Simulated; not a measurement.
A series of calculations on SiH$_{4}$SO$_{3}$

## 1. Relaxation

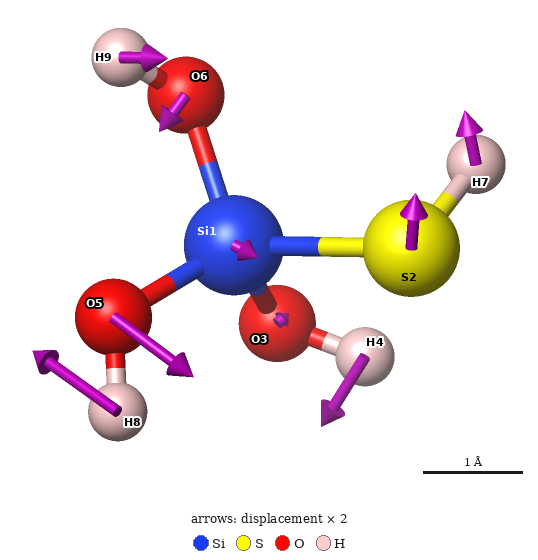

This is a relaxation of SiH4SO3. The starting structure is drawn; purple arrows show the displacements, magnified 2 times. The two geometries are superimposed by the best rigid fit.

The picture is a ball-and-stick view, seen at a tilt.

The run was meant to prepare an end point of a later path (reaction) calculation, from a guessed geometry; whether the relaxed structure still is that end point isn't judged here.

Theory: RKS r2SCAN/def2-SVP. Settings: no spin polarisation; force threshold 0.03 eV/Å; at most 50 steps.

> Describe the change and its energy.

The energy falls by 0.102 eV in 12 accepted moves (15 points after the start). The largest force component goes from 0.33 to 0.008 eV/Å. The line search rejected the trial steps at points 3, 7, 12 of the run, counted from 0. H8 moves most after the best rigid fit: 0.64 Å. Largest moves by element: H 0.64 Å, O 0.54 Å, S 0.31 Å, Si 0.15 Å. Some distances before and after: Si1–S2 2.159 → 2.138 Å, Si1–O5 1.649 → 1.655 Å, Si1–O6 1.645 → 1.651 Å, O3–H4 0.968 → 0.964 Å. Bond angles that change, for instance: S2–Si1–O3 103.3° → 113.6°, Si1–O3–H4 105.1° → 114.8°, S2–Si1–O5 109.6° → 101.3°. Among other motions, groups turn about Si1–O5 by about 100°, Si1–O3 by about 40°, Si1–O6 by about 35°.

## 2. Relaxation

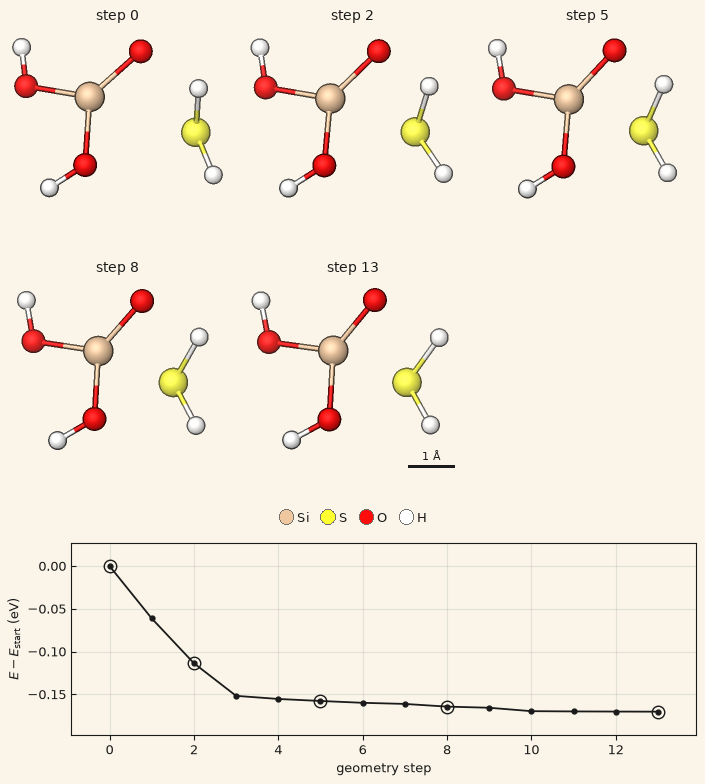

Frames of a relaxation of SiH4SO3, marked on the history of the run. Style: ball-and-stick. Shown at a tilt.

The run was meant to prepare an end point of a later path (reaction) calculation, from a guessed geometry; whether the relaxed structure still is that end point isn't judged here.

Method: RKS r2SCAN/def2-SVP.

Input file:
```yaml
crystal:
  periodic: [false, false, false]
  atoms:
    - { symbol: Si, position_ang: [-0.737902, -0.572308, -0.169773] }
    - { symbol: S, position_ang: [2.049337, 1.0454, 1.064097] }
    - { symbol: O, position_ang: [-0.201759, -1.517125, 0.911373] }
    - { symbol: H, position_ang: [1.543717, -0.163126, 1.434263] }
    - { symbol: O, position_ang: [-1.969587, 0.504601, -0.044286] }
    - { symbol: O, position_ang: [-0.267999, -0.518038, -1.73188] }
    - { symbol: H, position_ang: [2.669805, 0.498, -0.002794] }
    - { symbol: H, position_ang: [-2.366046, 0.597626, 0.833446] }
    - { symbol: H, position_ang: [-0.719666, 0.12497, -2.294446] }
basis:
  gaussian: { orbitals: def2-SVP }
hamiltonian:
  xc: r2scan
relax:
  f_tol: 0.03
  max_steps: 50
```

Run as
```bash
dft run input.yaml --threads 2 --pin off --max-ram 3072MiB --backend cpu --events-out ev --progress --plain --runs-dir out
```

### What happens along the run?

The largest move after the best rigid fit is that of S2, 0.61 Å. By element the largest moves are S 0.61 Å, H 0.46 Å, O 0.26 Å, Si 0.25 Å. Some distances before and after: Si1–S2 3.451 → 2.632 Å, Si1–O6 1.632 → 1.648 Å, Si1–O5 1.641 → 1.654 Å, S2–H4 1.361 → 1.356 Å. Bond angles that change, for instance: Si1–O5–H8 116.1° → 113.6°. Over 13 geometry steps the energy falls by 0.170 eV. Largest force component: 0.22 eV/Å at the start, 0.023 eV/Å at the end. From step 0 to 2: S2 moves most (0.39 Å), energy −0.114 eV. From step 2 to 5: H7 moves most (0.27 Å), energy −0.044 eV. From step 5 to 8: H4 moves most (0.13 Å), energy −0.007 eV. From step 8 to 13: H4 moves most (0.16 Å), energy −0.006 eV.

| step | E − E(0), eV | largest force component, eV/Å |
| --- | --- | --- |
| 0 | 0.0000 | 0.2215 |
| 1 | -0.0612 | 0.2187 |
| 2 | -0.1136 | 0.3232 |
| 3 | -0.1517 | 0.2060 |
| 4 | -0.1554 | 0.0618 |
| 5 | -0.1577 | 0.0413 |
| 6 | -0.1599 | 0.0501 |
| 7 | -0.1612 | 0.2909 |
| 8 | -0.1643 | 0.1909 |
| 9 | -0.1656 | 0.2957 |
| 10 | -0.1696 | 0.0511 |
| 11 | -0.1699 | 0.0578 |
| 12 | -0.1701 | 0.0476 |
| 13 | -0.1702 | 0.0231 |

Limits of the set-up: the start holds two separate molecules, 2.3 Å apart at their closest, whose relative position is a soft coordinate and is computed without a dispersion correction.

## 3. Path

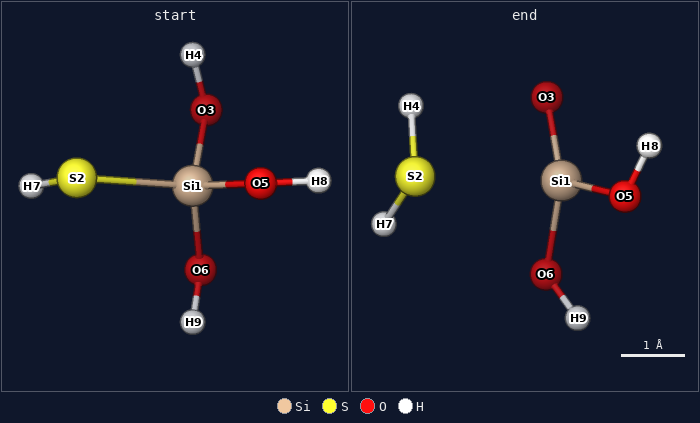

The two relaxed end points of a path for SiH$_{4}$SO$_{3}$. Style: ball-and-stick. Shown face on.

Computed with RKS r2SCAN/def2-SVP.

Run with 9 movable images; climbing image; force threshold 0.03 eV/Å; iteration limit 60.

Start:
```xyz
9

Si   -0.1066   -0.0212    0.0136
S     1.4183    1.4615    0.2298
O     0.1932   -1.4067    0.8600
H     0.4937   -1.2709    1.7661
O    -1.4389    0.8011    0.5505
O    -0.2589   -0.5895   -1.5286
H     2.3622    0.6623   -0.3171
H    -2.2458    0.2759    0.6225
H    -0.4173    0.0874   -2.1969
```

End:
```xyz
9

Si   -0.5221   -0.4793   -0.0904
S     1.5028    0.9252    0.8355
O    -0.2566   -1.6646    0.8502
H     1.6283   -0.2125    1.5625
O    -1.7597    0.6107    0.0314
O    -0.0267   -0.3715   -1.6588
H     2.2622    0.4381   -0.1722
H    -2.2785    0.5185    0.8407
H    -0.5498    0.2354   -2.1989
```

Predict the minimum-energy path and its barrier.

Answer. The highest point, image 9, lies 2.05 eV above the start and 0.02 eV above the end; the end is at +2.03 eV relative to the start. A hydrogen atom shifts from one atom to another. Breaking: O3–H4 (0.96 → 1.86 at the top → 2.48 Å). Forming: S2–H4 (3.27 → 1.40 at the top → 1.36 Å). The band converged in 22 iterations, with a climbing image at the top. At the top, the vibrational analysis gives one imaginary mode (224i cm⁻¹), as a transition state must have.

Energies of the converged images:

| image | path (Å) | E (eV) |
| --- | --- | --- |
| 0 | 0.00 | 0.000 |
| 1 | 0.28 | 0.004 |
| 2 | 0.57 | 0.018 |
| 3 | 0.85 | 0.035 |
| 4 | 1.14 | 0.077 |
| 5 | 1.43 | 0.225 |
| 6 | 1.72 | 0.565 |
| 7 | 2.01 | 1.304 |
| 8 | 2.30 | 1.960 |
| 9 | 2.59 | 2.050 |
| 10 | 3.10 | 2.034 |

The geometry at the top of the path:

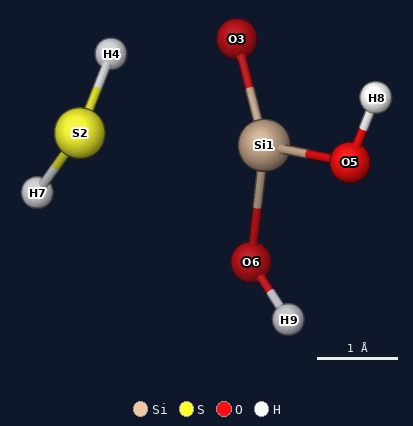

Cost: 6.1 min on 2 threads of Intel(R) Xeon(R) Platinum 8488C (Sapphire Rapids), with other jobs on the host, peak memory 0.17 GiB.
